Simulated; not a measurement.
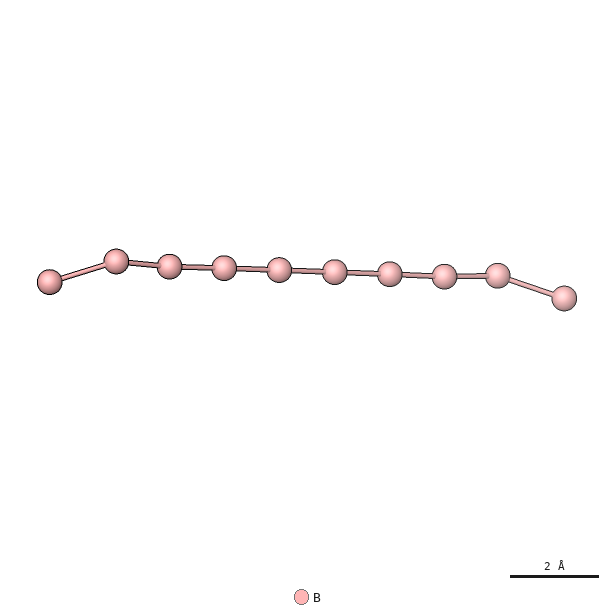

The structure as it stands in the input.

The calculation was set up as follows.

```yaml
crystal:
  periodic: [false, false, false]
  atoms:
    - {symbol: B, position_ang: [-1.826664, 3.737840, -5.539360]}
    - {symbol: B, position_ang: [-1.452388, 3.367843, -3.956506]}
    - {symbol: B, position_ang: [-1.022037, 2.366554, -2.864067]}
    - {symbol: B, position_ang: [-0.599636, 1.458654, -1.712987]}
    - {symbol: B, position_ang: [-0.169114, 0.527746, -0.556415]}
    - {symbol: B, position_ang: [0.269932, -0.416881, 0.608328]}
    - {symbol: B, position_ang: [0.698654, -1.349892, 1.763879]}
    - {symbol: B, position_ang: [1.107754, -2.272615, 2.907957]}
    - {symbol: B, position_ang: [1.625875, -3.177993, 4.045081]}
    - {symbol: B, position_ang: [1.367624, -4.241237, 5.304089]}
basis:
  gaussian: {orbitals: def2-SVP}
hamiltonian: {xc: {name: BLYP}, dispersion: d4}
md: {timestep: 0.5 fs, n_steps: 20, ensemble: nvt_langevin, temperature: 500, initial_velocities: maxwell_boltzmann, friction: 0.01, seed: 844}
```

Command:

```sh
dft run in.yaml --threads 4 --pin off --events-out ev --progress --plain --max-ram 10444MiB
```

What the program printed (its end):

```
mean field -6736.56176310 eV, -247.5640785884 hartree, gradient 3.3e-6 eV, S^2 0.000000; 9 other end points of the search recorded, 0 dependent functions left out
the calculation of the forces begins
reference -6736.56222506 eV, -247.5640955653 hartree; 25, 25 occupied and 115, 115 virtual orbitals, 1540 factors
md step    20: t =    10.00 fs  T =   349.4 K  F+E_penalty+E_count = -6737.27429907 eV  E_kin = 0.451606 eV  (499 SCF iters)
Total energy: -6737.27476104 eV, -247.5902807793 hartree
Atom 0 at    -1.859461     3.693922    -5.541200 Å, force     0.007564     0.054112     0.057860 eV/Å
Atom 1 at    -1.403278     3.405594    -3.997645 Å, force    -0.173580    -0.010912    -0.324586 eV/Å
Atom 2 at    -1.045489     2.323533    -2.951044 Å, force     0.746203    -0.347584     0.961761 eV/Å
Atom 3 at    -0.488756     1.475784    -1.728074 Å, force    -0.857561     0.155055    -0.476439 eV/Å
Atom 4 at    -0.234827     0.509728    -0.514285 Å, force     0.500556    -0.208782    -0.134197 eV/Å
Atom 5 at     0.208845    -0.518746     0.602479 Å, force    -0.446794     0.851498    -0.377295 eV/Å
Atom 6 at     0.662660    -1.356780     1.822384 Å, force    -0.178984     0.413209    -0.993991 eV/Å
Atom 7 at     1.151608    -2.268587     2.911494 Å, force    -0.195979     0.236392    -0.054190 eV/Å
Atom 8 at     1.618180    -3.177904     4.008347 Å, force     0.423120    -1.795004     2.233037 eV/Å
Atom 9 at     1.425355    -4.188180     5.383070 Å, force     0.175456     0.652015    -0.891960 eV/Å
Dipole moment:     0.145961     0.154359     0.005267 e Å
```

The run converged.

A run of the calculation behind this (10 atoms in its input) took 42 s on 4 threads of Arm Neoverse V2. The host was shared with other jobs. The program was a development build.
